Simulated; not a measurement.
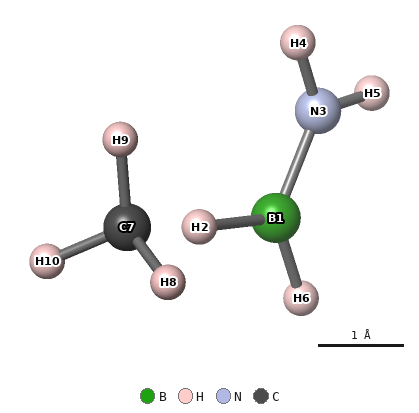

Fig. 1: The input geometry (ball-and-stick view, seen at a tilt; atoms are numbered from 1 in the order of the input). Bond lengths as drawn: B–H 1.20 to 1.45 Å, B–N 1.38 Å, C–H 1.09 Å and H–N 1.01 Å.

# Molecular dynamics of CH$_{7}$BN (part 1 of 4)

The run: molecular dynamics of CH$_{7}$BN, multiplicity 2. Method and program: UKS BHLYP/def2-SVP.

It belongs to a series of runs on one base structure; here: dynamics from the highest image of the converged band. Figures and captions count atoms from 1; the log counts them from 0 in places.

**Input file**
```yaml
crystal:
  periodic: [false, false, false]
  atoms:
    - { symbol: B, position_ang: [0.010039, 0.202879, -0.018019] }
    - { symbol: H, position_ang: [-0.022993, 0.047729, 1.420568] }
    - { symbol: "N", position_ang: [1.236871, 0.005909, -0.612993] }
    - { symbol: H, position_ang: [2.065398, -0.23058, -0.094305] }
    - { symbol: H, position_ang: [1.396015, 0.083001, -1.604191] }
    - { symbol: H, position_ang: [-0.966272, 0.48457, -0.657055] }
    - { symbol: C, position_ang: [0.041835, -0.122128, 2.797412] }
    - { symbol: H, position_ang: [-0.610693, -0.967234, 3.013609] }
    - { symbol: H, position_ang: [1.086282, -0.318842, 3.038548] }
    - { symbol: H, position_ang: [-0.321982, 0.814598, 3.217926] }
magnetization:
  spin_polarized: true
  initial_magnetization: 1
basis:
  gaussian: { orbitals: def2-SVP }
hamiltonian:
  xc: { name: BHLYP }
md:
  timestep: 0.5
  n_steps: 200
  ensemble: nve
  temperature: 100.0
  initial_velocities: maxwell_boltzmann
  seed: 5939
```

Command:
```bash
dft run input.yaml --threads 2 --pin off --max-ram 3072MiB --backend cpu --events-out ev --progress --plain --runs-dir out
```

**The program's output**
```
Engine: dft, aarch64-unknown-linux-gnu
Functional definition: BHLYP
  parameter a = 0.5
  exchange = (1 - a)*b88_x + a*exact_x
  correlation = lyp_c
873 factors; integrals over basis functions are off by at most 5.9e-4 eV
mean field evaluation 1: about -3305.9358 eV, gradient 3.4e1 eV
mean field evaluation 2: about -3306.6352 eV, gradient 3.2e1 eV
mean field evaluation 4: about -3311.0448 eV, gradient 1.2e0 eV
mean field evaluation 8: about -3311.1194 eV, gradient 3.8e-2 eV
mean field evaluation 16: about -3311.1194 eV, gradient 2.1e-4 eV
mean field -3311.11940876 eV, -121.6813939148 hartree, gradient 5.9e-5 eV, S^2 0.762463; 0 other end points of the search recorded, 0 dependent functions left out
the calculation of the forces begins
reference -3311.11957045 eV, -121.6813998566 hartree; 13, 12 occupied and 64, 65 virtual orbitals, 873 factors
md step     0: t =     0.00 fs  T =   100.0 K  F+E_penalty+E_count = -3311.11940876 eV  E_kin = 0.103408 eV  conserved = -3311.01600077 eV  (29 SCF iters)
these checks for a lower state are left out or cut short: starts, cluster_reference, orbital_swaps, neighbouring_geometries, increment
873 factors; integrals over basis functions are off by at most 6.1e-4 eV
mean field -3311.11562346 eV, -121.6812548073 hartree, gradient 2.5e-5 eV, S^2 0.762470; 0 other end points of the search recorded, 0 dependent functions left out
the calculation of the forces begins
reference -3311.11578484 eV, -121.6812607378 hartree; 13, 12 occupied and 64, 65 virtual orbitals, 873 factors
md step     1: t =     0.50 fs  T =    96.4 K  F+E_penalty+E_count = -3311.11562346 eV  E_kin = 0.099693 eV  conserved = -3311.01593024 eV  (29 SCF iters)
[... from here on the SCF iterations and repeated set-up lines of each step are left out, up to the last step ...]
md step     2: t =     1.00 fs  T =    86.9 K  F+E_penalty+E_count = -3311.10560027 eV  E_kin = 0.089912 eV  conserved = -3311.01568833 eV  (29 SCF iters)
md step     3: t =     1.50 fs  T =    75.2 K  F+E_penalty+E_count = -3311.09316904 eV  E_kin = 0.077783 eV  conserved = -3311.01538563 eV  (29 SCF iters)
md step     4: t =     2.00 fs  T =    65.6 K  F+E_penalty+E_count = -3311.08303286 eV  E_kin = 0.067850 eV  conserved = -3311.01518269 eV  (29 SCF iters)
md step     5: t =     2.50 fs  T =    61.1 K  F+E_penalty+E_count = -3311.07832899 eV  E_kin = 0.063142 eV  conserved = -3311.01518678 eV  (28 SCF iters)
md step     6: t =     3.00 fs  T =    61.5 K  F+E_penalty+E_count = -3311.07901841 eV  E_kin = 0.063644 eV  conserved = -3311.01537488 eV  (29 SCF iters)
md step     7: t =     3.50 fs  T =    64.4 K  F+E_penalty+E_count = -3311.08222505 eV  E_kin = 0.066610 eV  conserved = -3311.01561537 eV  (29 SCF iters)
md step     8: t =     4.00 fs  T =    66.2 K  F+E_penalty+E_count = -3311.08421432 eV  E_kin = 0.068449 eV  conserved = -3311.01576483 eV  (29 SCF iters)
md step     9: t =     4.50 fs  T =    64.6 K  F+E_penalty+E_count = -3311.08259724 eV  E_kin = 0.066846 eV  conserved = -3311.01575079 eV  (29 SCF iters)
md step    10: t =     5.00 fs  T =    59.9 K  F+E_penalty+E_count = -3311.07750036 eV  E_kin = 0.061911 eV  conserved = -3311.01558948 eV  (29 SCF iters)
md step    11: t =     5.50 fs  T =    54.2 K  F+E_penalty+E_count = -3311.07137653 eV  E_kin = 0.056022 eV  conserved = -3311.01535444 eV  (29 SCF iters)
md step    12: t =     6.00 fs  T =    51.0 K  F+E_penalty+E_count = -3311.06788631 eV  E_kin = 0.052751 eV  conserved = -3311.01513538 eV  (30 SCF iters)
md step    13: t =     6.50 fs  T =    53.6 K  F+E_penalty+E_count = -3311.07048601 eV  E_kin = 0.055478 eV  conserved = -3311.01500773 eV  (29 SCF iters)
md step    14: t =     7.00 fs  T =    64.0 K  F+E_penalty+E_count = -3311.08123116 eV  E_kin = 0.066217 eV  conserved = -3311.01501390 eV  (30 SCF iters)
md step    15: t =     7.50 fs  T =    82.2 K  F+E_penalty+E_count = -3311.10011236 eV  E_kin = 0.084957 eV  conserved = -3311.01515541 eV  (29 SCF iters)
md step    16: t =     8.00 fs  T =   106.1 K  F+E_penalty+E_count = -3311.12506043 eV  E_kin = 0.109666 eV  conserved = -3311.01539467 eV  (28 SCF iters)
md step    17: t =     8.50 fs  T =   132.4 K  F+E_penalty+E_count = -3311.15258611 eV  E_kin = 0.136918 eV  conserved = -3311.01566812 eV  (30 SCF iters)
md step    18: t =     9.00 fs  T =   157.6 K  F+E_penalty+E_count = -3311.17883057 eV  E_kin = 0.162920 eV  conserved = -3311.01591007 eV  (30 SCF iters)
md step    19: t =     9.50 fs  T =   178.4 K  F+E_penalty+E_count = -3311.20061679 eV  E_kin = 0.184531 eV  conserved = -3311.01608572 eV  (31 SCF iters)
md step    20: t =    10.00 fs  T =   193.2 K  F+E_penalty+E_count = -3311.21598746 eV  E_kin = 0.199775 eV  conserved = -3311.01621213 eV  (33 SCF iters)
md step    21: t =    10.50 fs  T =   200.8 K  F+E_penalty+E_count = -3311.22393337 eV  E_kin = 0.207599 eV  conserved = -3311.01633475 eV  (33 SCF iters)
md step    22: t =    11.00 fs  T =   200.4 K  F+E_penalty+E_count = -3311.22369391 eV  E_kin = 0.207240 eV  conserved = -3311.01645417 eV  (33 SCF iters)
md step    23: t =    11.50 fs  T =   191.7 K  F+E_penalty+E_count = -3311.21471084 eV  E_kin = 0.198243 eV  conserved = -3311.01646829 eV  (34 SCF iters)
md step    24: t =    12.00 fs  T =   175.8 K  F+E_penalty+E_count = -3311.19802275 eV  E_kin = 0.181793 eV  conserved = -3311.01623019 eV  (29 SCF iters)
md step    25: t =    12.50 fs  T =   157.2 K  F+E_penalty+E_count = -3311.17823106 eV  E_kin = 0.162516 eV  conserved = -3311.01571532 eV  (29 SCF iters)
md step    26: t =    13.00 fs  T =   143.6 K  F+E_penalty+E_count = -3311.16367149 eV  E_kin = 0.148537 eV  conserved = -3311.01513401 eV  (29 SCF iters)
md step    27: t =    13.50 fs  T =   143.6 K  F+E_penalty+E_count = -3311.16327709 eV  E_kin = 0.148454 eV  conserved = -3311.01482290 eV  (28 SCF iters)
md step    28: t =    14.00 fs  T =   161.2 K  F+E_penalty+E_count = -3311.18171686 eV  E_kin = 0.166737 eV  conserved = -3311.01497980 eV  (27 SCF iters)
md step    29: t =    14.50 fs  T =   194.4 K  F+E_penalty+E_count = -3311.21652827 eV  E_kin = 0.201018 eV  conserved = -3311.01550994 eV  (27 SCF iters)
md step    30: t =    15.00 fs  T =   235.3 K  F+E_penalty+E_count = -3311.25942875 eV  E_kin = 0.243296 eV  conserved = -3311.01613252 eV  (28 SCF iters)
md step    31: t =    15.50 fs  T =   274.4 K  F+E_penalty+E_count = -3311.30039664 eV  E_kin = 0.283794 eV  conserved = -3311.01660254 eV  (29 SCF iters)
md step    32: t =    16.00 fs  T =   304.2 K  F+E_penalty+E_count = -3311.33140885 eV  E_kin = 0.314580 eV  conserved = -3311.01682883 eV  (29 SCF iters)
md step    33: t =    16.50 fs  T =   320.3 K  F+E_penalty+E_count = -3311.34804865 eV  E_kin = 0.331209 eV  conserved = -3311.01683996 eV  (29 SCF iters)
md step    34: t =    17.00 fs  T =   321.7 K  F+E_penalty+E_count = -3311.34933055 eV  E_kin = 0.332637 eV  conserved = -3311.01669383 eV  (29 SCF iters)
md step    35: t =    17.50 fs  T =   310.0 K  F+E_penalty+E_count = -3311.33698435 eV  E_kin = 0.320564 eV  conserved = -3311.01642072 eV  (29 SCF iters)
md step    36: t =    18.00 fs  T =   289.1 K  F+E_penalty+E_count = -3311.31501966 eV  E_kin = 0.298991 eV  conserved = -3311.01602866 eV  (29 SCF iters)
md step    37: t =    18.50 fs  T =   264.9 K  F+E_penalty+E_count = -3311.28951372 eV  E_kin = 0.273964 eV  conserved = -3311.01554932 eV  (28 SCF iters)
md step    38: t =    19.00 fs  T =   244.6 K  F+E_penalty+E_count = -3311.26797445 eV  E_kin = 0.252895 eV  conserved = -3311.01507931 eV  (27 SCF iters)
md step    39: t =    19.50 fs  T =   235.0 K  F+E_penalty+E_count = -3311.25773745 eV  E_kin = 0.242973 eV  conserved = -3311.01476446 eV  (28 SCF iters)
md step    40: t =    20.00 fs  T =   240.8 K  F+E_penalty+E_count = -3311.26369682 eV  E_kin = 0.248977 eV  conserved = -3311.01471941 eV  (28 SCF iters)
md step    41: t =    20.50 fs  T =   262.7 K  F+E_penalty+E_count = -3311.28657462 eV  E_kin = 0.271627 eV  conserved = -3311.01494799 eV  (30 SCF iters)
md step    42: t =    21.00 fs  T =   297.4 K  F+E_penalty+E_count = -3311.32287210 eV  E_kin = 0.307525 eV  conserved = -3311.01534682 eV  (29 SCF iters)
md step    43: t =    21.50 fs  T =   339.1 K  F+E_penalty+E_count = -3311.36644548 eV  E_kin = 0.350657 eV  conserved = -3311.01578813 eV  (28 SCF iters)
md step    44: t =    22.00 fs  T =   381.3 K  F+E_penalty+E_count = -3311.41050387 eV  E_kin = 0.394307 eV  conserved = -3311.01619676 eV  (29 SCF iters)
md step    45: t =    22.50 fs  T =   418.1 K  F+E_penalty+E_count = -3311.44888114 eV  E_kin = 0.432325 eV  conserved = -3311.01655582 eV  (29 SCF iters)
md step    46: t =    23.00 fs  T =   444.4 K  F+E_penalty+E_count = -3311.47644351 eV  E_kin = 0.459591 eV  conserved = -3311.01685204 eV  (29 SCF iters)
md step    47: t =    23.50 fs  T =   456.8 K  F+E_penalty+E_count = -3311.48938843 eV  E_kin = 0.472371 eV  conserved = -3311.01701781 eV  (29 SCF iters)
md step    48: t =    24.00 fs  T =   453.9 K  F+E_penalty+E_count = -3311.48626246 eV  E_kin = 0.469337 eV  conserved = -3311.01692573 eV  (29 SCF iters)
md step    49: t =    24.50 fs  T =   438.3 K  F+E_penalty+E_count = -3311.46972604 eV  E_kin = 0.453253 eV  conserved = -3311.01647318 eV  (29 SCF iters)
md step    50: t =    25.00 fs  T =   417.8 K  F+E_penalty+E_count = -3311.44779598 eV  E_kin = 0.432067 eV  conserved = -3311.01572857 eV  (29 SCF iters)
md step    51: t =    25.50 fs  T =   403.7 K  F+E_penalty+E_count = -3311.43250245 eV  E_kin = 0.417494 eV  conserved = -3311.01500881 eV  (28 SCF iters)
md step    52: t =    26.00 fs  T =   406.4 K  F+E_penalty+E_count = -3311.43503117 eV  E_kin = 0.420300 eV  conserved = -3311.01473103 eV  (28 SCF iters)
md step    53: t =    26.50 fs  T =   429.9 K  F+E_penalty+E_count = -3311.45964923 eV  E_kin = 0.444569 eV  conserved = -3311.01508043 eV  (28 SCF iters)
md step    54: t =    27.00 fs  T =   469.3 K  F+E_penalty+E_count = -3311.50108342 eV  E_kin = 0.485254 eV  conserved = -3311.01582917 eV  (27 SCF iters)
md step    55: t =    27.50 fs  T =   513.8 K  F+E_penalty+E_count = -3311.54781621 eV  E_kin = 0.531281 eV  conserved = -3311.01653538 eV  (28 SCF iters)
md step    56: t =    28.00 fs  T =   552.8 K  F+E_penalty+E_count = -3311.58850798 eV  E_kin = 0.571600 eV  conserved = -3311.01690818 eV  (27 SCF iters)
md step    57: t =    28.50 fs  T =   579.7 K  F+E_penalty+E_count = -3311.61642556 eV  E_kin = 0.599471 eV  conserved = -3311.01695489 eV  (28 SCF iters)
md step    58: t =    29.00 fs  T =   592.6 K  F+E_penalty+E_count = -3311.62966382 eV  E_kin = 0.612826 eV  conserved = -3311.01683817 eV  (28 SCF iters)
md step    59: t =    29.50 fs  T =   592.2 K  F+E_penalty+E_count = -3311.62902151 eV  E_kin = 0.612349 eV  conserved = -3311.01667212 eV  (27 SCF iters)
md step    60: t =    30.00 fs  T =   580.2 K  F+E_penalty+E_count = -3311.61640090 eV  E_kin = 0.599942 eV  conserved = -3311.01645840 eV  (28 SCF iters)
md step    61: t =    30.50 fs  T =   559.5 K  F+E_penalty+E_count = -3311.59473272 eV  E_kin = 0.578577 eV  conserved = -3311.01615600 eV  (27 SCF iters)
md step    62: t =    31.00 fs  T =   534.5 K  F+E_penalty+E_count = -3311.56851016 eV  E_kin = 0.552746 eV  conserved = -3311.01576421 eV  (28 SCF iters)
md step    63: t =    31.50 fs  T =   511.0 K  F+E_penalty+E_count = -3311.54373043 eV  E_kin = 0.528383 eV  conserved = -3311.01534713 eV  (29 SCF iters)
md step    64: t =    32.00 fs  T =   495.0 K  F+E_penalty+E_count = -3311.52686169 eV  E_kin = 0.511856 eV  conserved = -3311.01500547 eV  (28 SCF iters)
md step    65: t =    32.50 fs  T =   491.6 K  F+E_penalty+E_count = -3311.52323613 eV  E_kin = 0.508401 eV  conserved = -3311.01483528 eV  (28 SCF iters)
md step    66: t =    33.00 fs  T =   503.5 K  F+E_penalty+E_count = -3311.53551051 eV  E_kin = 0.520613 eV  conserved = -3311.01489763 eV  (28 SCF iters)
md step    67: t =    33.50 fs  T =   529.4 K  F+E_penalty+E_count = -3311.56268879 eV  E_kin = 0.547484 eV  conserved = -3311.01520486 eV  (28 SCF iters)
md step    68: t =    34.00 fs  T =   565.0 K  F+E_penalty+E_count = -3311.59995168 eV  E_kin = 0.584235 eV  conserved = -3311.01571623 eV  (29 SCF iters)
md step    69: t =    34.50 fs  T =   602.5 K  F+E_penalty+E_count = -3311.63937281 eV  E_kin = 0.623038 eV  conserved = -3311.01633492 eV  (29 SCF iters)
md step    70: t =    35.00 fs  T =   633.1 K  F+E_penalty+E_count = -3311.67154526 eV  E_kin = 0.654637 eV  conserved = -3311.01690793 eV  (28 SCF iters)
md step    71: t =    35.50 fs  T =   648.7 K  F+E_penalty+E_count = -3311.68806254 eV  E_kin = 0.670820 eV  conserved = -3311.01724298 eV  (27 SCF iters)
md step    72: t =    36.00 fs  T =   645.3 K  F+E_penalty+E_count = -3311.68450228 eV  E_kin = 0.667337 eV  conserved = -3311.01716571 eV  (28 SCF iters)
md step    73: t =    36.50 fs  T =   625.1 K  F+E_penalty+E_count = -3311.66297488 eV  E_kin = 0.646357 eV  conserved = -3311.01661822 eV  (28 SCF iters)
md step    74: t =    37.00 fs  T =   596.7 K  F+E_penalty+E_count = -3311.63275034 eV  E_kin = 0.616996 eV  conserved = -3311.01575398 eV  (28 SCF iters)
md step    75: t =    37.50 fs  T =   573.2 K  F+E_penalty+E_count = -3311.60765304 eV  E_kin = 0.592715 eV  conserved = -3311.01493773 eV  (28 SCF iters)
md step    76: t =    38.00 fs  T =   566.5 K  F+E_penalty+E_count = -3311.60041430 eV  E_kin = 0.585834 eV  conserved = -3311.01457983 eV  (28 SCF iters)
md step    77: t =    38.50 fs  T =   581.9 K  F+E_penalty+E_count = -3311.61655532 eV  E_kin = 0.601685 eV  conserved = -3311.01487020 eV  (27 SCF iters)
md step    78: t =    39.00 fs  T =   615.1 K  F+E_penalty+E_count = -3311.65165225 eV  E_kin = 0.636024 eV  conserved = -3311.01562843 eV  (27 SCF iters)
md step    79: t =    39.50 fs  T =   655.3 K  F+E_penalty+E_count = -3311.69404011 eV  E_kin = 0.677607 eV  conserved = -3311.01643312 eV  (28 SCF iters)
md step    80: t =    40.00 fs  T =   690.6 K  F+E_penalty+E_count = -3311.73106099 eV  E_kin = 0.714142 eV  conserved = -3311.01691928 eV  (27 SCF iters)
md step    81: t =    40.50 fs  T =   713.3 K  F+E_penalty+E_count = -3311.75458621 eV  E_kin = 0.737609 eV  conserved = -3311.01697699 eV  (27 SCF iters)
md step    82: t =    41.00 fs  T =   721.6 K  F+E_penalty+E_count = -3311.76286990 eV  E_kin = 0.746141 eV  conserved = -3311.01672895 eV  (27 SCF iters)
md step    83: t =    41.50 fs  T =   718.1 K  F+E_penalty+E_count = -3311.75891936 eV  E_kin = 0.742538 eV  conserved = -3311.01638129 eV  (27 SCF iters)
md step    84: t =    42.00 fs  T =   707.3 K  F+E_penalty+E_count = -3311.74749116 eV  E_kin = 0.731400 eV  conserved = -3311.01609166 eV  (30 SCF iters)
md step    85: t =    42.50 fs  T =   693.2 K  F+E_penalty+E_count = -3311.73269364 eV  E_kin = 0.716775 eV  conserved = -3311.01591876 eV  (28 SCF iters)
md step    86: t =    43.00 fs  T =   678.1 K  F+E_penalty+E_count = -3311.71703197 eV  E_kin = 0.701195 eV  conserved = -3311.01583736 eV  (28 SCF iters)
md step    87: t =    43.50 fs  T =   663.4 K  F+E_penalty+E_count = -3311.70173661 eV  E_kin = 0.685958 eV  conserved = -3311.01577866 eV  (28 SCF iters)
md step    88: t =    44.00 fs  T =   650.0 K  F+E_penalty+E_count = -3311.68777970 eV  E_kin = 0.672108 eV  conserved = -3311.01567200 eV  (28 SCF iters)
md step    89: t =    44.50 fs  T =   639.6 K  F+E_penalty+E_count = -3311.67692131 eV  E_kin = 0.661437 eV  conserved = -3311.01548420 eV  (28 SCF iters)
md step    90: t =    45.00 fs  T =   635.2 K  F+E_penalty+E_count = -3311.67215370 eV  E_kin = 0.656899 eV  conserved = -3311.01525468 eV  (28 SCF iters)
md step    91: t =    45.50 fs  T =   640.1 K  F+E_penalty+E_count = -3311.67702331 eV  E_kin = 0.661921 eV  conserved = -3311.01510233 eV  (27 SCF iters)
md step    92: t =    46.00 fs  T =   656.2 K  F+E_penalty+E_count = -3311.69378653 eV  E_kin = 0.678614 eV  conserved = -3311.01517240 eV  (28 SCF iters)
md step    93: t =    46.50 fs  T =   682.5 K  F+E_penalty+E_count = -3311.72124450 eV  E_kin = 0.705708 eV  conserved = -3311.01553630 eV  (28 SCF iters)
md step    94: t =    47.00 fs  T =   713.3 K  F+E_penalty+E_count = -3311.75374809 eV  E_kin = 0.737630 eV  conserved = -3311.01611843 eV  (28 SCF iters)
md step    95: t =    47.50 fs  T =   740.5 K  F+E_penalty+E_count = -3311.78242103 eV  E_kin = 0.765702 eV  conserved = -3311.01671927 eV  (27 SCF iters)
md step    96: t =    48.00 fs  T =   755.4 K  F+E_penalty+E_count = -3311.79825630 eV  E_kin = 0.781146 eV  conserved = -3311.01711020 eV  (27 SCF iters)
md step    97: t =    48.50 fs  T =   752.9 K  F+E_penalty+E_count = -3311.79564812 eV  E_kin = 0.778520 eV  conserved = -3311.01712846 eV  (27 SCF iters)
md step    98: t =    49.00 fs  T =   733.2 K  F+E_penalty+E_count = -3311.77489194 eV  E_kin = 0.758163 eV  conserved = -3311.01672894 eV  (27 SCF iters)
md step    99: t =    49.50 fs  T =   702.8 K  F+E_penalty+E_count = -3311.74277836 eV  E_kin = 0.726765 eV  conserved = -3311.01601307 eV  (27 SCF iters)
md step   100: t =    50.00 fs  T =   672.7 K  F+E_penalty+E_count = -3311.71085127 eV  E_kin = 0.695617 eV  conserved = -3311.01523399 eV  (27 SCF iters)
md step   101: t =    50.50 fs  T =   654.4 K  F+E_penalty+E_count = -3311.69138511 eV  E_kin = 0.676657 eV  conserved = -3311.01472799 eV  (28 SCF iters)
md step   102: t =    51.00 fs  T =   655.2 K  F+E_penalty+E_count = -3311.69225849 eV  E_kin = 0.677514 eV  conserved = -3311.01474481 eV  (28 SCF iters)
md step   103: t =    51.50 fs  T =   675.0 K  F+E_penalty+E_count = -3311.71325735 eV  E_kin = 0.697981 eV  conserved = -3311.01527589 eV  (27 SCF iters)
md step   104: t =    52.00 fs  T =   706.1 K  F+E_penalty+E_count = -3311.74624387 eV  E_kin = 0.730200 eV  conserved = -3311.01604356 eV  (28 SCF iters)
md step   105: t =    52.50 fs  T =   737.5 K  F+E_penalty+E_count = -3311.77929760 eV  E_kin = 0.762617 eV  conserved = -3311.01668053 eV  (27 SCF iters)
md step   106: t =    53.00 fs  T =   759.4 K  F+E_penalty+E_count = -3311.80225025 eV  E_kin = 0.785308 eV  conserved = -3311.01694240 eV  (30 SCF iters)
md step   107: t =    53.50 fs  T =   767.5 K  F+E_penalty+E_count = -3311.81049024 eV  E_kin = 0.793688 eV  conserved = -3311.01680196 eV  (27 SCF iters)
md step   108: t =    54.00 fs  T =   763.1 K  F+E_penalty+E_count = -3311.80553103 eV  E_kin = 0.789118 eV  conserved = -3311.01641276 eV  (27 SCF iters)
```

Cost: the BHLYP/def2-SVP dynamics run behind this (10 atoms in its input) needed 5.3 min (wall time) on 2 threads of Arm Neoverse V2, with a peak memory of 0.19 GiB. The host was shared, so the time is rough. The program was a development build.
